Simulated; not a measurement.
**Cu$_{2}$H$_{4}$N$_{2}$ ((CuNH2)2 ring): density, localisation and related maps**

```csv
atom,x (Å),y (Å),z (Å)
Cu,-0.7730,-0.6535,-0.4555
N,-0.9131,0.1419,1.3461
Cu,0.7729,0.6537,0.4554
N,0.9131,-0.1419,-1.3461
H,-0.8960,-0.4565,2.1757
H,-1.6265,0.8486,1.5427
H,1.6264,-0.8486,-1.5424
H,0.8961,0.4564,-2.1759
```

Geometry: r2SCAN-D4/def2-SVP.

Theory: RKS PBE0-D4/def2-TZVP.

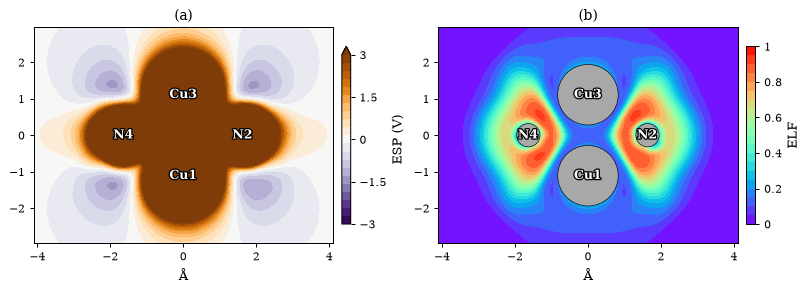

Figure 1. (a) molecular electrostatic potential; (b) electron localisation function on the plane of atoms Cu1, N4 and Cu3. Grey discs cover the atomic cores in the ELF map.

Q: Describe what can be read from this map.

A: The plane passes through Cu and N nuclei. Cu–N (1.97 Å): the ELF peaks at about 0.90 in the valence shell of N, 0.6 Å from its nucleus, and is about 0.20 at the midpoint. Cu–Cu (2.22 Å): the ELF is about 0.10 at the midpoint. In this plane, outside the dense part of the molecule, the potential is most negative (−1.4 V) near N2 and N4.

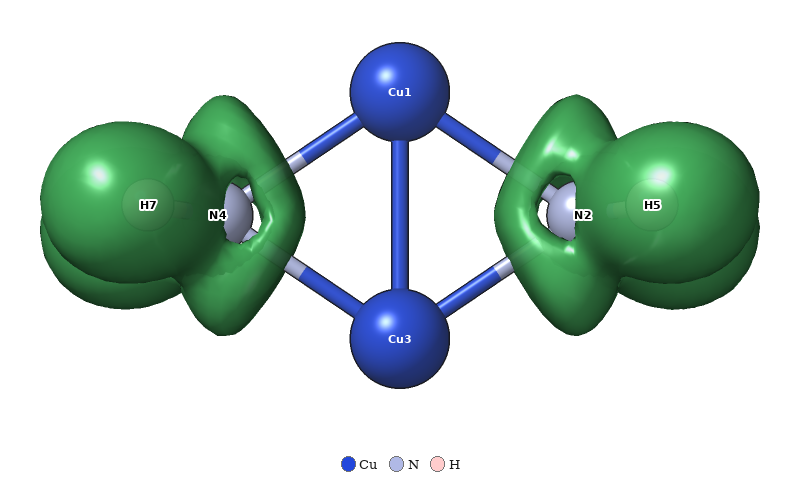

Figure 2. Isosurface of the ELF at 0.75 (green), seen from one side. Only the valence region is drawn (cores and ρ < 0.01 e/Å³ removed).

Q: Identify the bonds, lone pairs and shells in this picture.

A: The surface consists of two joined regions spread over several atoms (H, N), in which their bonds and any lone pairs are merged.

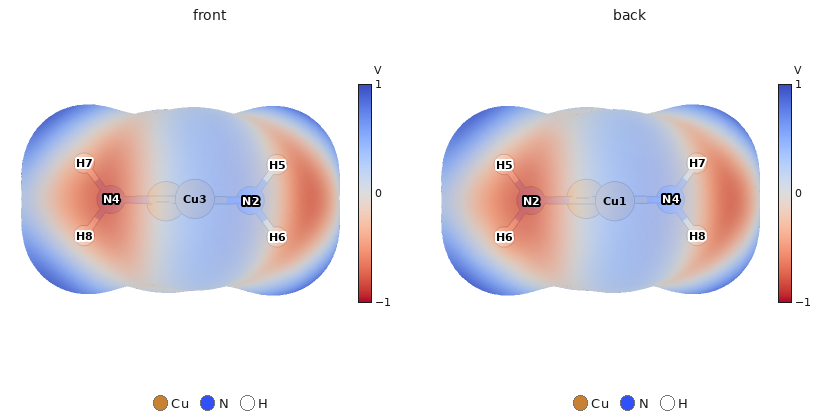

Figure 3. The electrostatic potential painted on the density surface at 0.001 e/bohr³, seen from the front and from behind; the colour scale runs from red (negative) to blue (positive).

Q: Where is the surface potential most negative and most positive?

A: The most negative region (about −0.7 V) lies over N2, the most positive (about +0.8 V) over H5, H6, H7 and H8.

The PBE0-D4/def2-TZVP single point behind this (8 atoms in its input) needed 3.5 s on 4 threads of Arm Neoverse V2. Launch command: `dft run in.yaml --threads 4 --pin off --events-out ev --progress --plain --max-ram 3916MiB`. The host was shared, so the time is rough. The program was a development build.
